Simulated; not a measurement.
## Geometry relaxation of PaS (part 1 of 2)

System: PaS (2 atoms in the cell).
Method: DFT PBEsol, scalar-relativistic, plane waves, PAW, spin-polarised.

The structure was built on a prototype by a generator; it need not be a known phase. It belongs to a series of runs on one base structure; here: volume 19.861 Å³/atom.

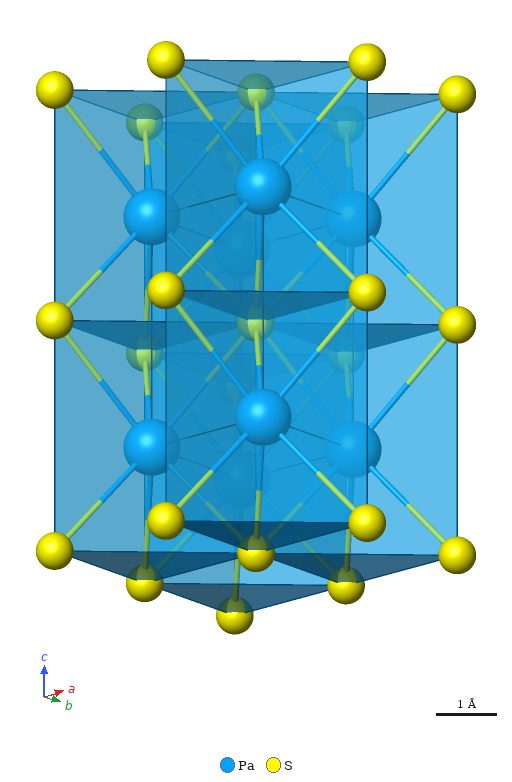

Fig. 1: The starting structure (polyhedral view of the cell of the calculation, seen at an oblique angle; polyhedra are completed across the faces of the cell).

## The input
```yaml
crystal:
  lattice:
    - [3.4052003831, 0.0, 0.0]
    - [-1.7026001915, 2.9489900368, 0.0]
    - [0.0, 0.0, 3.9555503168]
  atoms:
    - { symbol: Pa, position: [0.0, 0.0, 0.0], spin: 0.05 }
    - { symbol: S, position: [0.6666666667, 0.3333333333, 0.5] }
basis:
  ecutwfc: 420
  ecutrho_ratio: 4
kpoints:
  mp_grid: { grid: [6, 6, 6] }
hamiltonian:
  xc: pbesol
scf:
  occupations: { method: gaussian, width: 0.05 }
output:
  forces: true
  stress: true
  eigenvalues: true
  populations: true
magnetization:
  spin_polarized: true
relax:
  f_tol: 0.01
  max_steps: 40
  cell: { stress_tol: 0.1, fix: [volume] }
```

Machine: 4 threads of an x86-64 CPU, shared host.

Run as:
```bash
dft run input.yaml --threads 4 --pin off --max-ram 4096MiB --backend cpu --events-out ev --progress --plain --runs-dir out
```

## Log
```
Warning: where an SCF of this run starts from atoms to list the orders of its open shells, Pa (site 0, from 0) starts with 1.24 μB on its 5f shell, in the place of the 0.05 μB that the deck gives it: an open f shell starts with all that it can hold by Hund's first rule. To start from spheres of the given moment, type scf.initial_density.shell_occupations: []
Pa: projections on atomic orbitals take those of the free atom [Xe 4f14 5d10] 5f2 6s2 6p6 6d1 7s2, of charge +0.00 (hamiltonian.pseudopotentials.projection_atoms); the dataset's partial waves leave at most 6.5e-5 of an orbital's norm unspanned inside its sphere
band count auto-derived: 19 (N_el = 19.0; filled up to band 10; 14 by the electrons, moments and atoms)
Engine: dft, x86_64-unknown-linux-gnu
Pseudopotentials: kind: paw
Pseudopotential: Pa, paw, valence charge 13, recommended cutoff 420 eV (normal), Pa.paw
Pseudopotential: S, paw, valence charge 6, recommended cutoff 420 eV (normal), S.paw
Functional definition: PBEsol
  exchange = pbesol_x
  correlation = pbesol_c
Crystal: 2 atoms, lattice volume = 39.721 Å³
Basis set: ecut = 420 eV, 793 PW (Γ), exchange–correlation on 48×48×54 points (8 copies of the dense FFT grid, shifted against one another)
Bands: 19, of which v1, the nominal top of the filled ones, is band 10 counted from 1 (9 counted from 0)
Symmetry: 12 space group operations
Space group: P-6m2 (ITA 187), of the structure as read, at distance tolerance 3.4e-5 Å
Magnetic group: BNS 187.209 (UNI 1439), of the structure as read, at distance tolerance 3.4e-5 Å
k-points: 28 of 216 (time reversal used)
Non-local potential: Pa, projectors of the file, l = 0: 3, l = 1: 2, l = 2: 2, l = 3: 3
Non-local potential: S, projectors of the file, l = 0: 2, l = 1: 2, l = 2: 2
PAW form: soft (Blöchl's): semilocal exchange-correlation on the pseudo side does not see the compensation charge
PAW frozen core: Pa, regenerated for the run's functional, and the local potential with it (the file was generated under x = pbe(κ = 0.804, μ = 0.2195149727645171), c = pbe(β = 0.06672455060314922))
PAW frozen core: S, regenerated for the run's functional, and the local potential with it (the file was generated under x = pbe(κ = 0.804, μ = 0.2195149727645171), c = pbe(β = 0.06672455060314922))
PAW one-centre angular grid: Pa, 590 points (default); XC on 64 Gauss nodes
PAW one-centre angular grid: S, 110 points (default); XC on 64 Gauss nodes
Initial density: superposition of atomic densities (chi_scale 0.1, normalization cell, long waves kept (reshape's long-wave potential 0.00 eV rms))
Starting moments: Σ|m| = 0.05 μB on 1 of 2 sites
Initial wavefunctions: pseudopotential atomic-orbital guess
Functional: x = pbesol(κ = 0.804, μ = 0.12345679012345678), c = pbesol(β = 0.046)
SCF iter   1: F=—  HF=-14355.037934 eV  |F-HF|=—  |Δ(HF+E_count)|=         —  Δρ=4.74e-2 (↑4.74e-2 ↓3.66e-2)  dr2=1.37e0  dr2_m=4.83e-1  M=0.428 μB ∫|m|=0.455 μB  β_m=0.30  ethr=3.10e-3  ⟨swp⟩=5.5  Hψ=5462  notcnv=0
Mixer restart at iter 1: flushing history
preconditioner: auto → none  [metal: Δε(μ)=0.008 eV  Ē_g=12.114 eV  σ=0.050 eV  W_gap=0.09  n_scr=8 (ndim 8)  ℏωp=24.3 eV  f_vac=0.000  D(μ)=3.93/eV (n_scr^D=52)  sad-step TF]
SCF iter   2: F=—  HF=-14354.797574 eV  |F-HF|=—  |Δ(HF+E_count)|=   2.40e-1  Δρ=3.38e-2 (↑3.38e-2 ↓2.64e-2)  dr2=7.30e-1  dr2_m=2.49e-1  M=0.402 μB ∫|m|=0.425 μB  β_m=0.65  ethr=3.10e-3  ⟨swp⟩=1.9  Hψ=1756  notcnv=0  defer=2
SCF iter   3: F=—  HF=-14354.532816 eV  |F-HF|=—  |Δ(HF+E_count)|=   2.65e-1  Δρ=6.41e-3 (↑4.22e-3 ↓6.41e-3)  dr2=1.00e-2  dr2_m=8.75e-3  M=0.188 μB ∫|m|=0.203 μB  β_m=0.66  ethr=3.10e-3  ⟨swp⟩=2.1  Hψ=1753  notcnv=0  defer=118
SCF iter   4: F=—  HF=-14354.538719 eV  |F-HF|=—  |Δ(HF+E_count)|=   5.90e-3  Δρ=2.75e-3 (↑2.20e-3 ↓2.75e-3)  dr2=5.65e-4  dr2_m=2.05e-3  M=0.144 μB ∫|m|=0.154 μB  β_m=0.81  ethr=5.28e-5  ⟨swp⟩=2.9  Hψ=2399  notcnv=0  defer=126
SCF iter   5: F=—  HF=-14354.542274 eV  |F-HF|=—  |Δ(HF+E_count)|=   3.55e-3  Δρ=1.31e-3 (↑5.26e-4 ↓1.31e-3)  dr2=1.75e-3  dr2_m=1.47e-4  M=0.094 μB ∫|m|=0.099 μB  β_m=0.75  ethr=2.97e-6  ⟨swp⟩=2.4  Hψ=1632  notcnv=0  defer=126
SCF iter   6: F=—  HF=-14354.542931 eV  |F-HF|=—  |Δ(HF+E_count)|=   6.57e-4  Δρ=5.01e-4 (↑5.01e-4 ↓4.86e-4)  dr2=1.51e-4  dr2_m=6.85e-5  M=0.076 μB ∫|m|=0.080 μB  β_m=0.70  ethr=2.97e-6  ⟨swp⟩=2.0  Hψ=1999  notcnv=0  defer=126
SCF iter   7: F=—  HF=-14354.543136 eV  |F-HF|=—  |Δ(HF+E_count)|=   2.05e-4  Δρ=4.01e-4 (↑2.75e-4 ↓4.01e-4)  dr2=1.72e-5  dr2_m=3.92e-5  M=0.058 μB ∫|m|=0.061 μB  β_m=0.85  ethr=7.94e-7  ⟨swp⟩=2.5  Hψ=1517  notcnv=0  defer=126
SCF iter   8: F=—  HF=-14354.543260 eV  |F-HF|=—  |Δ(HF+E_count)|=   1.25e-4  Δρ=2.27e-4 (↑2.27e-4 ↓1.66e-4)  dr2=4.01e-6  dr2_m=1.34e-5  M=0.033 μB ∫|m|=0.034 μB  β_m=0.89  ethr=9.07e-8  ⟨swp⟩=2.0  Hψ=1618  notcnv=0  defer=126
SCF iter   9: F=—  HF=-14354.543259 eV  |F-HF|=—  |Δ(HF+E_count)|=   1.56e-6  Δρ=1.29e-4 (↑1.29e-4 ↓7.62e-5)  dr2=2.53e-6  dr2_m=3.62e-6  M=0.017 μB ∫|m|=0.018 μB  β_m=0.95  ethr=2.11e-8  ⟨swp⟩=2.0  Hψ=1610  notcnv=0  defer=126
SCF iter  10: F=—  HF=-14354.543266 eV  |F-HF|=—  |Δ(HF+E_count)|=   7.66e-6  Δρ=7.31e-5 (↑7.31e-5 ↓2.13e-5)  dr2=2.86e-6  dr2_m=5.62e-7  M=0.008 μB ∫|m|=0.008 μB  β_m=0.97  ethr=1.33e-8  ⟨swp⟩=2.0  Hψ=1600  notcnv=0  defer=126
SCF iter  11: F=—  HF=-14354.543277 eV  |F-HF|=—  |Δ(HF+E_count)|=   1.09e-5  Δρ=1.31e-5 (↑1.31e-5 ↓1.03e-5)  dr2=2.07e-7  dr2_m=1.06e-8  M=0.001 μB ∫|m|=0.001 μB  β_m=0.99  ethr=1.33e-8  ⟨swp⟩=2.0  Hψ=1620  notcnv=0  defer=126
SCF iter  12: F=—  HF=-14354.543278 eV  |F-HF|=—  |Δ(HF+E_count)|=   4.14e-7  Δρ=4.35e-6 (↑3.81e-6 ↓4.35e-6)  dr2=1.64e-8  dr2_m=3.68e-9  M=0.001 μB ∫|m|=0.001 μB  β_m=0.89  ethr=1.09e-9  ⟨swp⟩=2.0  Hψ=1616  notcnv=0  defer=126
iter 13 did not close the SCF: its close was put off for a magnetic moment that had not settled (scf_convergence_deferred on its scf_iter line)
SCF iter  13: F=-14354.543278 eV  HF=-14354.543278 eV  |F-HF|=1.40e-8  |Δ(HF+E_count)|=   8.67e-9  Δρ=3.87e-6 (↑1.77e-6 ↓3.87e-6)  dr2=1.70e-8  dr2_m=4.56e-10  M=0.000 μB ∫|m|=0.000 μB  β_m=0.86  ethr=8.66e-11  ⟨swp⟩=7.2  Hψ=4866  notcnv=0
iter 14 did not close the SCF: its close was put off for a magnetic moment that had not settled (scf_convergence_deferred on its scf_iter line)
SCF iter  14: F=-14354.543278 eV  HF=-14354.543278 eV  |F-HF|=1.34e-9  |Δ(HF+E_count)|=   2.66e-9  Δρ=1.10e-6 (↑1.10e-6 ↓9.18e-7)  dr2=1.82e-9  dr2_m=6.07e-11  M=-0.000 μB ∫|m|=0.000 μB  β_m=0.93  ethr=8.66e-11  ⟨swp⟩=1.6  Hψ=2909  notcnv=0
iter 15 did not close the SCF: its close was put off for a magnetic moment that had not settled (scf_convergence_deferred on its scf_iter line)
SCF iter  15: F=-14354.543278 eV  HF=-14354.543278 eV  |F-HF|=1.16e-10  |Δ(HF+E_count)|=  6.91e-11  Δρ=5.57e-7 (↑2.06e-7 ↓5.57e-7)  dr2=1.68e-10  dr2_m=3.10e-11  M=-0.000 μB ∫|m|=0.000 μB  β_m=0.89  ethr=9.57e-12  ⟨swp⟩=1.0  Hψ=2876  notcnv=0
SCF iter  16: F=-14354.543278 eV  HF=-14354.543278 eV  |F-HF|=6.00e-11  |Δ(HF+E_count)|=  1.38e-10  Δρ=1.79e-7 (↑1.65e-7 ↓1.79e-7)  dr2=7.24e-11  dr2_m=2.89e-13  M=-0.000 μB ∫|m|=0.000 μB  ethr=1.00e-12  ⟨swp⟩=1.0  Hψ=2891  notcnv=0
WARN: the starting moments were not kept: the SCF closed with an absolute magnetisation of 2.1e-6 μB, where they sum to 0.05 μB in size (1 site). That is at most 0.1 of that sum. Measured as dr2_m measures the in/out step, that magnetisation stands 1.2e-12 eV from none, at or under the dr2_threshold of 1.0e-7 eV: it is no larger than a step whose dr2_m would equal this threshold. The system may hold no moment; this SCF shows only that its start led to no more than that. To try another start: raise the starting moments (crystal.atoms[].spin, magnetization.per_species, magnetization.initial_magnetization, or on a non-collinear deck that types none of these the spinor_matrix: blocks that start its atoms; where the total moment is fixed, keep their sum and leave initial_magnetization as it is; typed ones take the place of any that the run laid by itself, positive ones on a crystal's lanthanoids without a Hubbard term where scf.initial_density.shell_occupations: [] is typed) or, if the notice of its spin-set hold's release reads "site moments contracting" or "site moments show no strong build", lengthen the hold (scf.mixing.spin_hold: { on: { confirm: 4 } }). Each may lead to a state that holds a moment. A second SCF, from the converged charge density, with the starting moments and any scf.initial_density.shell_occupations laid on it anew, would have followed, and was not run: the deck does not ask for one (magnetization.retry_lost_moments is false, the default). To let it run, set magnetization.retry_lost_moments: true and run the deck again, where that key's refused combinations let it; where memory then withholds it, that run's warning says so.
SCF 1 converged in 16 iterations: F = -14354.543278 eV  dr2 = 7.24e-11
  greatest PAW one-centre occupation: 0.985 electrons in one spin orbital (limit 2), on the Pa atom at site 0 (counted from 0), in its partial waves of l = 0
relax step   1: F+E_penalty+E_count = -14354.54327752 eV  Δ(F+E_penalty+E_count) = +0.000e0 eV  max|allowed force component| = 1.110e-16 eV/Å  Δτ_max = 0.0000 Å  P = +1.851 GPa  Ω = 39.721 Å³  fix = [volume]  reactions: volume +1.851 GPa  (16 SCF iters, dr2 threshold 1.00e-7 eV, accepted)
Initial density: handed on by an earlier stage of this run
Starting moments: Σ|m| = 0.05 μB on 1 of 2 sites; this step starts from the density that it was given
Initial wavefunctions: those handed on with the density
iter 1 solved again at ethr=2.56e-5 eV; its pass at ethr=3.10e-3 eV (dr2=4.87e-3 eV) is discarded
SCF iter   1: F=—  HF=-14354.546099 eV  |F-HF|=—  |Δ(HF+E_count)|=         —  Δρ=1.37e-3 (↑1.35e-3 ↓1.37e-3)  dr2=4.90e-3  dr2_m=6.78e-8  M=0.000 μB ∫|m|=0.000 μB  β_m=0.65  ethr=2.56e-5  ⟨swp⟩=1.0  Hψ=6721  notcnv=0
preconditioner: auto → none  [metal: Δε(μ)=0.020 eV  Ē_g=12.093 eV  σ=0.050 eV  W_gap=0.21  n_scr=8 (ndim 8)  ℏωp=24.3 eV  f_vac=0.000  D(μ)=4.26/eV (n_scr^D=58)]
SCF iter   2: F=—  HF=-14354.544942 eV  |F-HF|=—  |Δ(HF+E_count)|=   1.16e-3  Δρ=6.68e-4 (↑6.68e-4 ↓6.60e-4)  dr2=1.06e-3  dr2_m=1.78e-8  M=0.000 μB ∫|m|=0.000 μB  β_m=0.40  ethr=2.56e-5  ⟨swp⟩=2.5  Hψ=1954  notcnv=0
SCF iter   3: F=—  HF=-14354.544671 eV  |F-HF|=—  |Δ(HF+E_count)|=   2.71e-4  Δρ=2.82e-4 (↑2.82e-4 ↓2.82e-4)  dr2=5.31e-5  dr2_m=1.30e-8  M=0.000 μB ∫|m|=0.000 μB  β_m=0.45  ethr=5.60e-6  ⟨swp⟩=2.2  Hψ=1336  notcnv=0
SCF iter   4: F=—  HF=-14354.544679 eV  |F-HF|=—  |Δ(HF+E_count)|=   8.65e-6  Δρ=1.29e-4 (↑1.29e-4 ↓1.28e-4)  dr2=1.06e-5  dr2_m=4.31e-9  M=0.000 μB ∫|m|=0.000 μB  β_m=0.52  ethr=2.79e-7  ⟨swp⟩=2.2  Hψ=1320  notcnv=0
SCF iter   5: F=—  HF=-14354.544688 eV  |F-HF|=—  |Δ(HF+E_count)|=   8.40e-6  Δρ=2.06e-5 (↑2.02e-5 ↓2.06e-5)  dr2=3.33e-7  dr2_m=4.77e-10  M=0.000 μB ∫|m|=0.000 μB  β_m=0.76  ethr=5.59e-8  ⟨swp⟩=2.4  Hψ=1429  notcnv=0
SCF iter   6: F=—  HF=-14354.544690 eV  |F-HF|=—  |Δ(HF+E_count)|=   2.16e-6  Δρ=8.98e-6 (↑8.98e-6 ↓8.84e-6)  dr2=1.60e-7  dr2_m=1.98e-11  M=0.000 μB ∫|m|=0.000 μB  β_m=0.88  ethr=1.75e-9  ⟨swp⟩=2.0  Hψ=1610  notcnv=0
SCF iter   7: F=—  HF=-14354.544691 eV  |F-HF|=—  |Δ(HF+E_count)|=   8.35e-7  Δρ=3.50e-6 (↑3.50e-6 ↓3.43e-6)  dr2=2.23e-8  dr2_m=2.19e-12  M=0.000 μB ∫|m|=0.000 μB  β_m=0.84  ethr=8.42e-10  ⟨swp⟩=2.0  Hψ=1618  notcnv=0
SCF iter   8: F=—  HF=-14354.544691 eV  |F-HF|=—  |Δ(HF+E_count)|=   4.18e-8  Δρ=1.84e-6 (↑1.84e-6 ↓1.84e-6)  dr2=6.84e-9  dr2_m=7.92e-13  M=0.000 μB ∫|m|=0.000 μB  β_m=0.77  ethr=1.17e-10  ⟨swp⟩=2.0  Hψ=1353  notcnv=0
SCF iter   9: F=-14354.544691 eV  HF=-14354.544691 eV  |F-HF|=2.16e-10  |Δ(HF+E_count)|=   2.54e-8  Δρ=3.80e-7 (↑3.80e-7 ↓3.47e-7)  dr2=2.68e-10  dr2_m=8.74e-13  M=0.000 μB ∫|m|=0.000 μB  ethr=3.60e-11  ⟨swp⟩=1.8  Hψ=2976  notcnv=0
the starting moments were not kept: the SCF closed with an absolute magnetisation of 2.8e-6 μB, where they sum to 0.05 μB in size (1 site). That is at most 0.1 of that sum. Measured as dr2_m measures the in/out step, that magnetisation stands 2.0e-12 eV from none, at or under the dr2_threshold of 2.0e-7 eV: it is no larger than a step whose dr2_m would equal this threshold.
SCF 2 converged in 9 iterations: F = -14354.544691 eV  dr2 = 2.68e-10
relax step   2: F+E_penalty+E_count = -14354.54469085 eV  Δ(F+E_penalty+E_count) = -1.413e-3 eV  max|allowed force component| = 3.701e-17 eV/Å  Δτ_max = 0.0000 Å  P = +0.839 GPa  Ω = 39.721 Å³  energy of the carried Pulay correction = -3.135e-5 eV  fix = [volume]  reactions: volume +0.839 GPa  (9 SCF iters, dr2 threshold 2.00e-7 eV, accepted)
iter 1 solved again at ethr=2.35e-6 eV; its pass at ethr=3.10e-3 eV (dr2=4.47e-4 eV) is discarded
```

Run time: the PBEsol fixed-volume relaxation behind this (2 atoms in its input) took 27 s of wall time on 4 threads (processor not recorded). The program was a development build.
